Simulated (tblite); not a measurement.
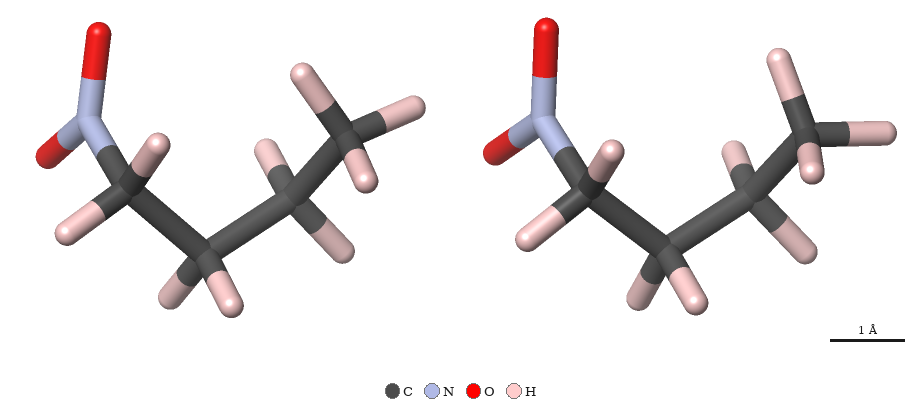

Two geometries of C$_{4}$H$_{9}$NO$_{2}$, drawn at one scale. One is the start of a relaxation, the other its converged end. A stick model, seen at a tilt.

Theory: GFN2-xTB geometry optimisation, gas phase (tblite). 

### Which geometry has the lower energy?

The left one is the relaxed one. The atom that moves furthest after the best rigid fit is an H atom (0.41 Å). Largest moves by element: H 0.41 Å, O 0.25 Å, N 0.12 Å, C 0.07 Å. Among the contacts that change: N–O 1.390 → 1.207 Å, C–H 1.142 → 1.087 Å, N–O 1.261 → 1.207 Å, C–C 1.491 → 1.529 Å. Among the angles between lasting bonds that change: C–C–H 114.5° → 108.4°, C–C–H 104.2° → 109.9°, H–C–H 114.1° → 108.9°. Over 68 geometry steps the energy falls by 1.269 eV.
